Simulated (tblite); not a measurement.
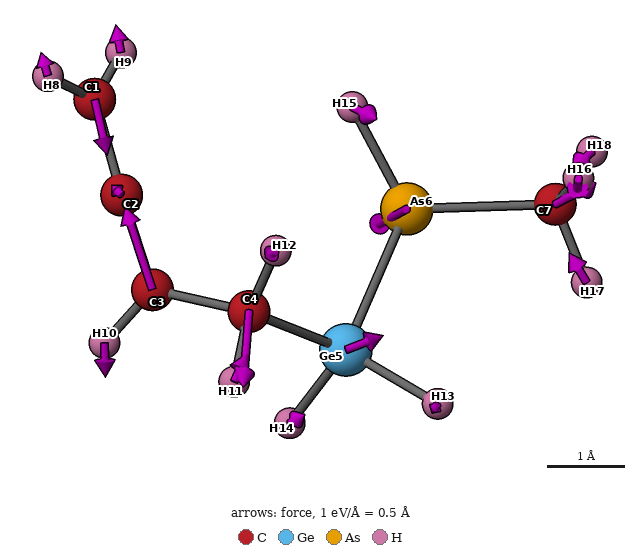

Starting geometry of C$_{5}$H$_{11}$AsGe with the computed forces as purple arrows. Style: ball-and-stick. Shown at a tilt.

Level of theory: tblite, GFN2-xTB geometry optimisation, gas phase. 

### What follows when this structure is relaxed?

It isn't relaxed: the largest force vector, on As6, is 2.86 eV/Å. The final displacements have little in common with the starting forces (cosine between the two patterns 0.15). After 172 geometry steps the energy has fallen by 28.9 kcal/mol. The largest move after the best rigid fit is that of H15, 1.51 Å. By element the largest moves are H 1.51 Å, As 0.68 Å, C 0.54 Å, Ge 0.39 Å. Among the contacts that change: C4–Ge5 1.933 → 2.005 Å, C7–H16 1.137 → 1.088 Å, C4–H11 1.131 → 1.088 Å, As6–H15 1.548 → 1.507 Å. Among the angles between lasting bonds that change: Ge5–As6–H15 113.6° → 90.9°, C7–As6–H15 114.2° → 94.7°, Ge5–As6–C7 107.8° → 95.8°. Among other motions, groups turn about C3–C4 by about 25°, C4–Ge5 by about 20°. Cost: 1.4 s on 1 thread of Arm Neoverse V1, on a shared host.
